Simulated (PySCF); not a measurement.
## C$_{4}$H$_{9}$B: geometry relaxation

System: C$_{4}$H$_{9}$B, SMILES C=C(C)BC.
Method: PBE0-D3(BJ)/def2-SVP geometry optimisation, gas phase (PySCF 2.14.0).

It belongs to a series of runs on one base structure; here: H on B replaced by isopropenyl.

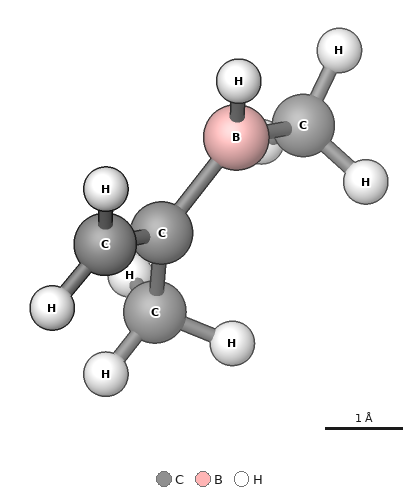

*The input geometry (ball-and-stick view, seen at a tilt).*

Bond lengths as drawn: B–C 1.55 to 1.60 Å, B–H 1.16 Å, C–C 1.30 to 1.51 Å and C–H 1.07 to 1.11 Å.

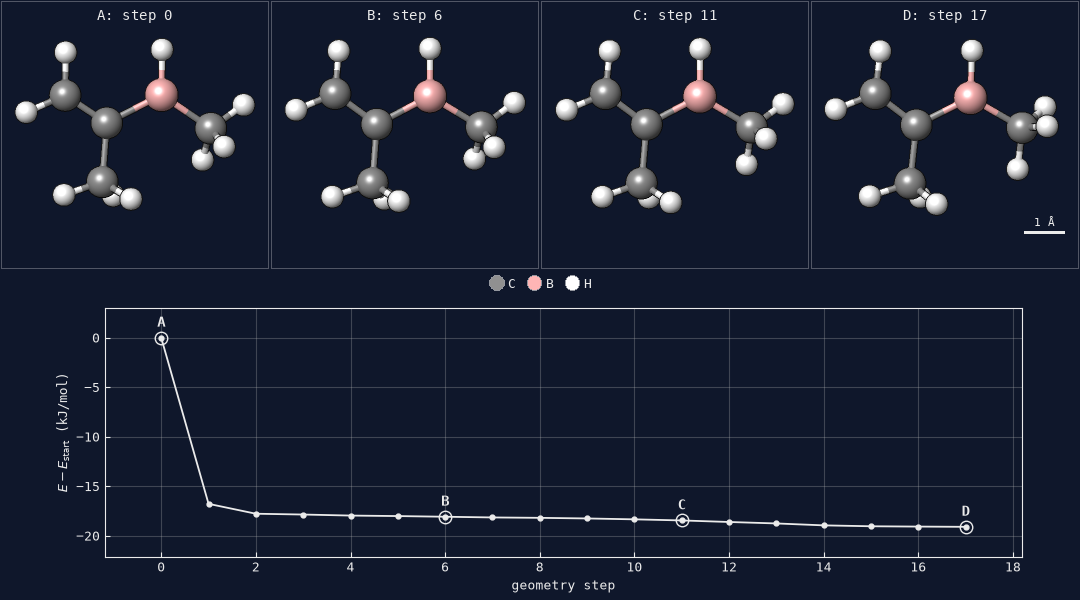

*Frames of the relaxation (ball-and-stick view, seen at a tilt) above the curves, on which the letters mark them (steps are counted from 0).*

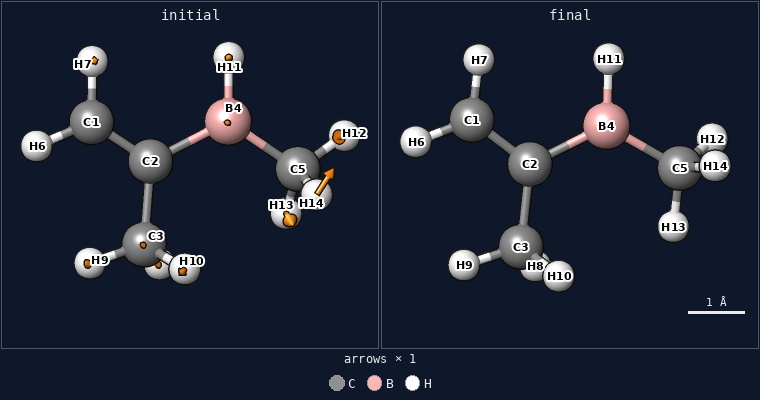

*Before (left) and after (right) the relaxation, at one scale (ball-and-stick view, seen at a tilt). The orange arrows give the displacements, at true length.*

The energy falls by 19.1 kJ/mol in 17 geometry steps. The largest force component goes from 2.6 to 0.013 eV/Å. H14 moves most after the best rigid fit: 0.62 Å. By element the largest moves are H 0.62 Å, B 0.10 Å, C 0.10 Å. Among the contacts that change: B4–H11 1.159 → 1.216 Å, C1–C2 1.303 → 1.348 Å, C2–B4 1.596 → 1.558 Å, C3–H9 1.072 → 1.101 Å. Among the angles that change: C5–B4–H11 123.6° → 118.5°, C2–B4–C5 120.0° → 124.5°, H8–C3–H9 111.9° → 107.9°. (Atoms are counted from 1 in the order of the input.)

The input that produced these results follows, with the program's output.

Input file:
```
{"job": {"xc": "PBE0", "basis": "def2-SVP", "d3": "d3bj", "grid": 1, "shake": 0.01, "kind": "geom"}, "charge": 0, "multiplicity": 1}
C     -1.620800     1.220410     0.195160
C     -0.667430     0.335240     0.269300
C     -1.037760    -1.112710     0.449850
B      0.863630     0.775430     0.171870
C      1.985960    -0.292140     0.269200
H     -2.691110     0.985400     0.253070
H     -1.419570     2.291250     0.055010
H     -0.649000    -1.688280    -0.395820
H     -2.094480    -1.245020     0.571330
H     -0.536710    -1.506040     1.361140
H      1.067220     1.910740     0.062930
H      2.969330     0.097570    -0.005560
H      1.765130    -1.175660    -0.309370
H      2.058430    -0.611270     1.324170
```

The first line tells a small driver script what to run in PySCF; the rest is the geometry in Å.

Command:
```bash
OMP_NUM_THREADS=1 python <driver script> task.json out
```

Output:
```
step   0  E = -182.30269035  max force = 0.050022
step   1  E = -182.30907748  max force = 0.008313
step   2  E = -182.30945812  max force = 0.001481
step   3  E = -182.30948881  max force = 0.001970
step   4  E = -182.30952852  max force = 0.000731
step   5  E = -182.30954778  max force = 0.000557
step   6  E = -182.30957373  max force = 0.000654
step   7  E = -182.30960082  max force = 0.001383
step   8  E = -182.30961591  max force = 0.001390
step   9  E = -182.30963968  max force = 0.000792
step  10  E = -182.30967384  max force = 0.000768
step  11  E = -182.30971593  max force = 0.001410
step  12  E = -182.30977543  max force = 0.002570
step  13  E = -182.30983161  max force = 0.002608
step  14  E = -182.30990536  max force = 0.001714
step  15  E = -182.30994000  max force = 0.000763
step  16  E = -182.30995233  max force = 0.000635
step  17  E = -182.30996165  max force = 0.000262
optimisation converged
```

Trajectory as extended XYZ (Å, eV, eV/Å), 8 of the 18 frames kept, from step=0 to step=17:
```
14
Properties=species:S:1:pos:R:3:forces:R:3 step=0 energy=-4960.70888
C    -1.6208    1.2204    0.1952   -1.9068   2.5722  -0.2743
C    -0.6674    0.3352    0.2693    2.2604  -1.8066   0.1418
C    -1.0378   -1.1127    0.4499    1.4961   0.2986   0.5078
B     0.8636    0.7754    0.1719   -1.5046  -1.4801   0.2387
C     1.9860   -0.2921    0.2692    0.3902   0.7422   0.3058
H    -2.6911    0.9854    0.2531    0.0016  -0.1927   0.0310
H    -1.4196    2.2912    0.0550    0.1257  -0.0740   0.0275
H    -0.6490   -1.6883   -0.3958   -0.1171  -0.3407  -0.1437
H    -2.0945   -1.2450    0.5713   -0.9775  -0.2473  -0.0612
H    -0.5367   -1.5060    1.3611   -0.1482  -0.0522  -0.2724
H     1.0672    1.9107    0.0629    0.3445   1.3963  -0.1349
H     2.9693    0.0976   -0.0056    0.2524  -0.0268  -0.0833
H     1.7651   -1.1757   -0.3094   -0.1456  -0.7148  -0.3607
H     2.0584   -0.6113    1.3242   -0.0712  -0.0741   0.0778
14
Properties=species:S:1:pos:R:3:forces:R:3 step=2 energy=-4960.89304
C    -1.6000    1.2170    0.3675    0.0713  -0.0385   0.0093
C    -0.6383    0.2707    0.3875   -0.0473   0.0024  -0.0470
C    -0.9497   -1.1567    0.7444   -0.0413   0.0096  -0.0105
B     0.8027    0.7121   -0.0114    0.0496   0.0762   0.0165
C     1.9970   -0.2959   -0.1069   -0.0441  -0.0214   0.0274
H    -2.6508    1.0005    0.6000    0.0036  -0.0117  -0.0002
H    -1.3552    2.2521    0.1104   -0.0185   0.0032   0.0036
H    -0.6403   -1.8454   -0.0590   -0.0005   0.0056  -0.0023
H    -2.0221   -1.3196    0.9349    0.0193   0.0060   0.0118
H    -0.3943   -1.4695    1.6444    0.0060   0.0012  -0.0018
H     0.9767    1.8992   -0.2131   -0.0136  -0.0303  -0.0095
H     2.9328    0.1168   -0.5068   -0.0089   0.0113  -0.0060
H     1.7322   -1.2066   -0.6719   -0.0052   0.0025   0.0168
H     2.1965   -0.6495    0.9242    0.0294  -0.0161  -0.0083
14
Properties=species:S:1:pos:R:3:forces:R:3 step=5 energy=-4960.89548
C    -1.5970    1.2217    0.3744   -0.0142  -0.0045   0.0036
C    -0.6408    0.2713    0.3758    0.0257  -0.0055  -0.0190
C    -0.9524   -1.1577    0.7244   -0.0286   0.0177   0.0130
B     0.8030    0.7116   -0.0155    0.0003   0.0029   0.0013
C     1.9970   -0.2986   -0.0843   -0.0004  -0.0091   0.0006
H    -2.6462    1.0088    0.6174    0.0019  -0.0216   0.0060
H    -1.3553    2.2588    0.1234    0.0088   0.0029  -0.0032
H    -0.6683   -1.8394   -0.0941   -0.0078   0.0052  -0.0062
H    -2.0196   -1.3149    0.9434   -0.0001  -0.0049   0.0023
H    -0.3745   -1.4836    1.6055    0.0032   0.0007  -0.0049
H     0.9720    1.8920   -0.2471    0.0086   0.0098   0.0043
H     2.9236    0.1038   -0.5153    0.0010  -0.0019  -0.0058
H     1.7228   -1.2268   -0.6147    0.0027  -0.0021   0.0026
H     2.2229   -0.6220    0.9510   -0.0011   0.0104   0.0053
14
Properties=species:S:1:pos:R:3:forces:R:3 step=7 energy=-4960.89692
C    -1.5899    1.2297    0.3884    0.0110  -0.0286  -0.0001
C    -0.6433    0.2698    0.3525   -0.0027   0.0069   0.0006
C    -0.9687   -1.1588    0.6904   -0.0143   0.0037   0.0034
B     0.8033    0.7010   -0.0387    0.0108   0.0392   0.0210
C     2.0062   -0.3013   -0.0505   -0.0248  -0.0367  -0.0711
H    -2.6309    1.0173    0.6647   -0.0044   0.0094  -0.0024
H    -1.3482    2.2678    0.1412    0.0045  -0.0043  -0.0014
H    -0.7496   -1.8261   -0.1596   -0.0017  -0.0029  -0.0029
H    -2.0259   -1.2972    0.9656    0.0145   0.0010  -0.0022
H    -0.3485   -1.5193    1.5277   -0.0010  -0.0002   0.0006
H     0.9722    1.8751   -0.3050    0.0016  -0.0098   0.0095
H     2.9217    0.0789   -0.5240   -0.0007   0.0026   0.0021
H     1.7343   -1.2679   -0.5092    0.0174   0.0033   0.0196
H     2.2545   -0.5440    1.0010   -0.0104   0.0166   0.0232
14
Properties=species:S:1:pos:R:3:forces:R:3 step=10 energy=-4960.89891
C    -1.5768    1.2389    0.3987   -0.0113  -0.0030  -0.0029
C    -0.6450    0.2668    0.3382    0.0096   0.0061   0.0015
C    -0.9859   -1.1623    0.6583    0.0092  -0.0017  -0.0132
B     0.8038    0.6894   -0.0535   -0.0020  -0.0395  -0.0223
C     2.0061   -0.3116   -0.0337    0.0016   0.0222   0.0165
H    -2.6167    1.0398    0.6887   -0.0035   0.0102  -0.0024
H    -1.3214    2.2754    0.1583   -0.0081  -0.0016   0.0039
H    -0.8294   -1.8103   -0.2205    0.0074   0.0009   0.0062
H    -2.0300   -1.2839    0.9837   -0.0131   0.0008   0.0025
H    -0.3325   -1.5612    1.4515   -0.0011   0.0042   0.0031
H     0.9820    1.8593   -0.3282    0.0056   0.0105   0.0209
H     2.9074    0.0357   -0.5575    0.0003  -0.0034  -0.0040
H     1.7467   -1.3263   -0.3757   -0.0143  -0.0077   0.0038
H     2.2789   -0.4247    1.0361    0.0199   0.0020  -0.0135
14
Properties=species:S:1:pos:R:3:forces:R:3 step=12 energy=-4960.90168
C    -1.5708    1.2481    0.3904   -0.0423   0.0038   0.0123
C    -0.6473    0.2673    0.3488    0.0458  -0.0054  -0.0231
C    -1.0046   -1.1618    0.6498   -0.0051   0.0104   0.0104
B     0.8096    0.6755   -0.0285   -0.0328  -0.0381  -0.0433
C     2.0040   -0.3307   -0.0457    0.0380   0.0553   0.1321
H    -2.6218    1.0598    0.6463    0.0030  -0.0088   0.0029
H    -1.3005    2.2843    0.1661    0.0095  -0.0051  -0.0022
H    -0.8455   -1.8027   -0.2336    0.0032   0.0030   0.0008
H    -2.0522   -1.2758    0.9666   -0.0162  -0.0063  -0.0068
H    -0.3622   -1.5744    1.4451   -0.0031   0.0069   0.0004
H     1.0110    1.8517   -0.2516    0.0149   0.0279   0.0077
H     2.8650   -0.0154   -0.6518   -0.0108  -0.0117  -0.0291
H     1.7450   -1.3765   -0.2664   -0.0290  -0.0143  -0.0232
H     2.3574   -0.3243    1.0090    0.0248  -0.0177  -0.0390
14
Properties=species:S:1:pos:R:3:forces:R:3 step=15 energy=-4960.90615
C    -1.5697    1.2550    0.3747   -0.0001   0.0157   0.0098
C    -0.6484    0.2709    0.3640    0.0023  -0.0264  -0.0126
C    -1.0299   -1.1568    0.6425   -0.0016   0.0038   0.0040
B     0.8216    0.6671    0.0298    0.0051   0.0380  -0.0041
C     2.0109   -0.3453   -0.0313   -0.0177  -0.0392   0.0267
H    -2.6310    1.0674    0.5835    0.0012  -0.0047   0.0011
H    -1.2862    2.2918    0.1705    0.0052  -0.0009  -0.0016
H    -0.8188   -1.7993   -0.2285    0.0011  -0.0017  -0.0006
H    -2.0960   -1.2663    0.8940    0.0038  -0.0010  -0.0056
H    -0.4394   -1.5702    1.4766   -0.0031  -0.0004   0.0029
H     1.0474    1.8487   -0.1469   -0.0030  -0.0039  -0.0030
H     2.7612   -0.0911   -0.7956   -0.0065   0.0079  -0.0113
H     1.7252   -1.4036   -0.1273    0.0140   0.0049  -0.0065
H     2.5401   -0.2432    0.9382   -0.0006   0.0078   0.0008
14
Properties=species:S:1:pos:R:3:forces:R:3 step=17 energy=-4960.90674
C    -1.5640    1.2603    0.3762    0.0053  -0.0036   0.0058
C    -0.6509    0.2683    0.3620   -0.0058   0.0063  -0.0011
C    -1.0458   -1.1585    0.6249    0.0018  -0.0026  -0.0090
B     0.8245    0.6604    0.0493    0.0087  -0.0073  -0.0005
C     2.0159   -0.3511   -0.0066   -0.0134  -0.0040  -0.0089
H    -2.6279    1.0792    0.5772   -0.0007   0.0038   0.0008
H    -1.2688    2.2961    0.1832   -0.0045   0.0006  -0.0005
H    -0.8240   -1.7966   -0.2467    0.0046  -0.0012   0.0031
H    -2.1167   -1.2627    0.8564   -0.0025  -0.0001  -0.0002
H    -0.4728   -1.5813    1.4665   -0.0005   0.0010   0.0024
H     1.0556    1.8405   -0.1299    0.0000  -0.0006  -0.0005
H     2.6912   -0.1438   -0.8529    0.0028   0.0047   0.0030
H     1.7400   -1.4157   -0.0123    0.0017  -0.0007   0.0047
H     2.6309   -0.1701    0.8969    0.0025   0.0037   0.0010
```

Key numbers:

| quantity | value |
| --- | --- |
| outcome | converged |
| total energy | −182.309962 hartree |
| dipole moment | 0.68 D |
| point group | C1 |
| hardware | 1 CPU thread, shared host |
| wall time | 83 s |
| peak memory | 0.49 GiB |

Hardware: one thread of Arm Neoverse V1. The machine was shared with other jobs.
